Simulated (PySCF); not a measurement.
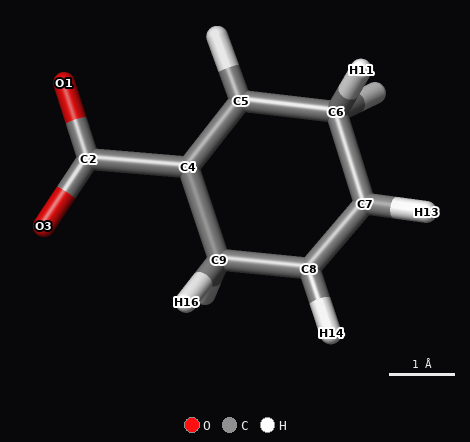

Fig. 1: The structure (stick view, seen at a tilt; atoms are numbered from 1 in the order of the input). Bond lengths as drawn: C–C 1.32 to 1.56 Å, C–H 1.06 to 1.11 Å and C–O 1.24 to 1.25 Å.

NMR shielding calculation of C$_{7}$H$_{7}$O$_{2}$ (charge −1)

- system: C$_{7}$H$_{7}$O$_{2}$, charge −1, SMILES O=C([O-])C1=CCC=CC1
- method: GIAO PBE0/pcSseg-1 NMR shielding, non-relativistic, gas phase (PySCF 2.14.0)

The geometry comes from this level: GFN2-xTB, MD frame at 425 fs, 200 K. It belongs to a series of runs on one base structure; here: MD frame at 425 fs, 200 K. Figures and captions count atoms from 1; the log counts them from 0 in places.

### Input file
```
{"job": {"kind": "nmr", "xc": "PBE0", "basis": "pcSseg-1", "pop": false}, "charge": -1, "multiplicity": 1}
O      2.044300    -1.637200     1.572900
C      1.679800    -0.484200     1.263500
O      2.311800     0.583000     1.358900
C      0.234600    -0.429000     0.685500
C     -0.614500    -1.433000     0.740800
C     -2.022000    -1.318600     0.220000
C     -2.447100     0.068800    -0.153400
C     -1.567600     1.061700    -0.154300
C     -0.116300     0.905800     0.102200
H     -0.295100    -2.385100     1.069300
H     -2.770900    -1.761400     0.907400
H     -2.156500    -1.878800    -0.725200
H     -3.506100     0.250300    -0.200600
H     -1.917800     2.059600    -0.368100
H      0.523300     1.199100    -0.694900
H      0.059100     1.748900     0.727700
```

The first line tells a small driver script what to run in PySCF; the rest is the geometry in Å.

Hardware: 1 CPU thread, shared host.

Command:
```bash
OMP_NUM_THREADS=1 python <driver script> task.json out
```

### Log
```
coarse grid: 14120 points
cycle   1  E = -420.5761036665  dE =  1.614e+00  |g| = 1.104e+00  |ddm| = 3.914e+00
cycle   2  E = -420.2334126650  dE =  3.427e-01  |g| = 1.756e+00  |ddm| = 4.334e+00
cycle   3  E = -420.8141553621  dE = -5.807e-01  |g| = 1.753e-01  |ddm| = 3.199e+00
cycle   4  E = -420.8203194378  dE = -6.164e-03  |g| = 8.345e-02  |ddm| = 2.899e-01
cycle   5  E = -420.8215873606  dE = -1.268e-03  |g| = 4.032e-02  |ddm| = 1.159e-01
cycle   6  E = -420.8218810918  dE = -2.937e-04  |g| = 1.059e-02  |ddm| = 4.846e-02
cycle   7  E = -420.8219028705  dE = -2.178e-05  |g| = 1.878e-03  |ddm| = 1.265e-02
cycle   8  E = -420.8219036324  dE = -7.619e-07  |g| = 8.330e-04  |ddm| = 3.229e-03
final grid: 138480 points
cycle   9  E = -420.8971227505  dE = -2.752e-05  |g| = 1.197e-02  |ddm| = 3.947e-02
cycle  10  E = -420.8970854497  dE =  3.730e-05  |g| = 1.841e-02  |ddm| = 3.367e-02
cycle  11  E = -420.8971514155  dE = -6.597e-05  |g| = 1.256e-03  |ddm| = 2.140e-02
cycle  12  E = -420.8971517360  dE = -3.206e-07  |g| = 2.466e-04  |ddm| = 1.224e-03
cycle  13  E = -420.8971517471  dE = -1.100e-08  |g| = 1.293e-04  |ddm| = 3.961e-04
cycle  14  E = -420.8971517509  dE = -3.823e-09  |g| = 3.810e-05  |ddm| = 1.631e-04
cycle  15  E = -420.8971517512  dE = -3.299e-10  |g| = 1.312e-05  |ddm| = 4.744e-05
```

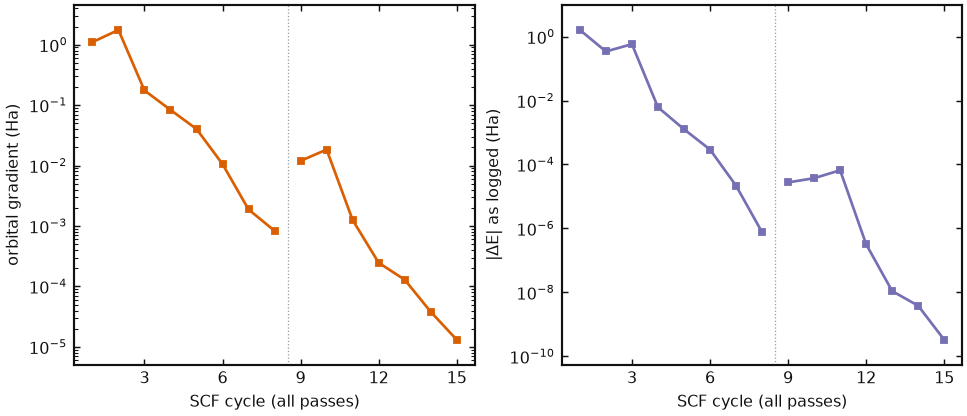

Fig. 2: Convergence of the self-consistent field: orbital gradient and size of the energy change against the SCF cycle. The dotted line marks the change from a coarse to the final integration grid. The first 8 cycles use a coarse grid, the final grid takes over at cycle 9, and the field converges after 15 cycles in all.

```
converged SCF energy = -420.8971517512

GIAO shielding tensors (ppm)
atom      isotropic    diamagn.    paramagn.     s11        s22        s33       span
  0 O       10.596     406.843    -396.247   -204.853    -43.050    279.693    484.546
  1 C       17.837     237.100    -219.263    -75.245     61.250     67.507    142.752
  2 O       12.217     408.480    -396.263   -184.228    -53.752    274.631    458.859
  3 C       37.924     261.239    -223.315    -65.475     34.083    145.166    210.641
  4 C       70.045     250.190    -180.145    -34.275     81.177    163.233    197.507
  5 C      153.148     247.991     -94.843    135.765    160.153    163.526     27.761
  6 C       57.483     255.547    -198.063    -57.886     74.628    155.708    213.593
  7 C       46.318     255.486    -209.169    -74.516     57.392    156.077    230.593
  8 C      157.897     244.924     -87.027    129.203    161.834    182.654     53.451
  9 H       25.839      33.618      -7.779     23.134     26.101     28.281      5.147
 10 H       29.065      28.958       0.106     24.679     28.039     34.476      9.797
 11 H       28.560      29.658      -1.097     24.613     26.901     34.167      9.555
 12 H       26.189      31.200      -5.010     24.634     25.546     28.388      3.754
 13 H       25.897      31.269      -5.372     24.184     25.049     28.459      4.275
 14 H       29.734      31.890      -2.156     26.142     28.293     34.766      8.625
 15 H       29.132      31.145      -2.013     23.602     29.663     34.130     10.528
```

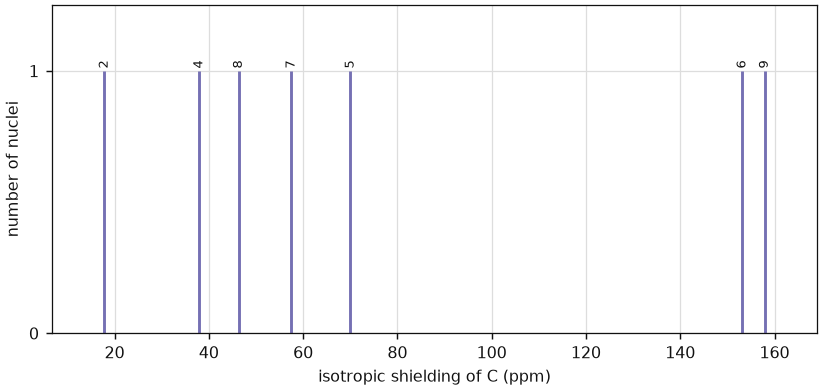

Fig. 3: Isotropic shieldings of the carbon nuclei in this fixed geometry, labelled by atom number; shielding grows to the right, so chemical shift grows to the left. The least shielded is C2 (17.8 ppm), the most shielded C9 (157.9 ppm).

### Key numbers

- outcome: converged
- total energy: −420.897152 hartree
- HOMO: −1.17 eV
- LUMO: 3.93 eV
- isotropic shielding, O: 10.6 to 12.2 ppm
- isotropic shielding, C: 17.8 to 157.9 ppm
- isotropic shielding, H: 25.8 to 29.7 ppm
- wall time: 58 s
- peak memory: 0.84 GiB

Hardware used: one thread of AMD EPYC. The machine was shared with other jobs.
